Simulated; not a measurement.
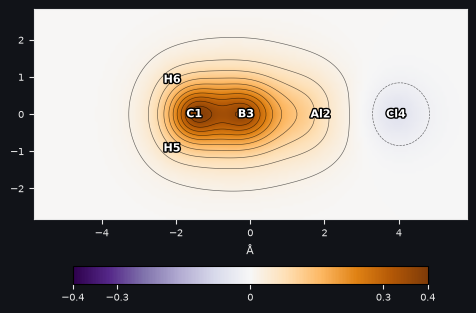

The picture shows: CH₂AlBCl (charge +1). The HOMO on a plane 0.8 Å above the molecular plane (values in Å⁻³ᐟ²; the overall sign is arbitrary).

Geometry: r2SCAN-D4/def2-SVP.

Computed with isolated molecule in a Gaussian basis; Kohn-Sham density functional theory, functional PBE0.

```xyz
6

C     0.5967    1.8599   -0.4548
Al   -2.0527    0.2068   -1.8253
B    -0.4823    1.1876   -1.0135
Cl   -3.6247   -0.7761   -2.6374
H     0.9316    2.8492   -0.8017
H     1.1924    1.4493    0.3746
```

> What is the character of this orbital?

It lies mainly on C1 (about 40 %), B3 (about 40 %) and Al2 (about 10 %); it changes sign across the molecular plane (π type); π-bonding across C1–B3. Its energy is −12.15 eV.

The run behind this (6 atoms in its input) took 13 s of wall time on one thread of Intel Xeon at 2.5 GHz (Skylake/Cascade Lake). The host was shared, and the program was a development build.
